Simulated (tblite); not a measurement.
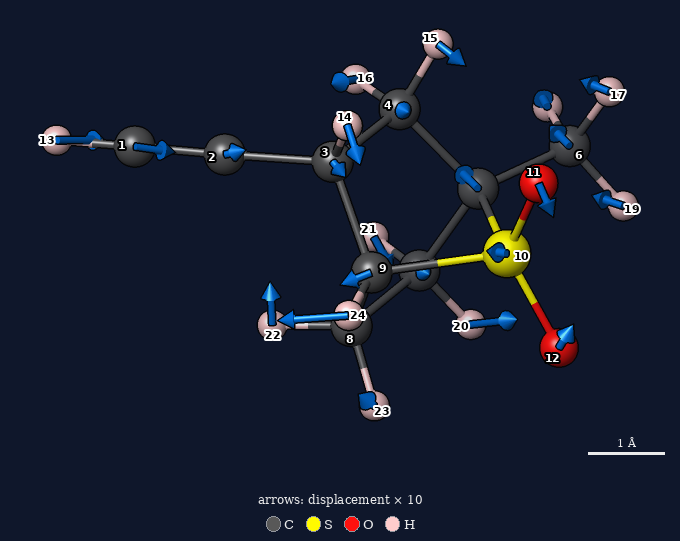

This is a relaxation of C₉H₁₂O₂S. The starting structure is drawn; blue arrows show the displacements, 10 times their true length. The two geometries are superimposed by the best rigid fit.

The picture is a ball-and-stick view, seen at a tilt.

Method: tblite, GFN2-xTB geometry optimisation, gas phase. 

### What happened in the run?

The largest move after the best rigid fit is that of an H atom, 0.10 Å. Largest moves by element: H 0.10 Å, C 0.07 Å, O 0.05 Å, S 0.04 Å. Among the contacts that change: C–S 1.793 → 1.833 Å, C–C 1.560 → 1.521 Å, C–C 1.540 → 1.520 Å, C–S 1.805 → 1.825 Å. Among the angles between lasting bonds that change: O–S–O 122.9° → 117.1°, S–C–H 111.7° → 115.7°, C–C–S 102.9° → 99.2°. After 40 geometry steps the energy has fallen by 5.48 kcal/mol. Cost: 1.7 s on 2 threads of Intel(R) Xeon(R) Processor @ 2.50GHz (shared host).
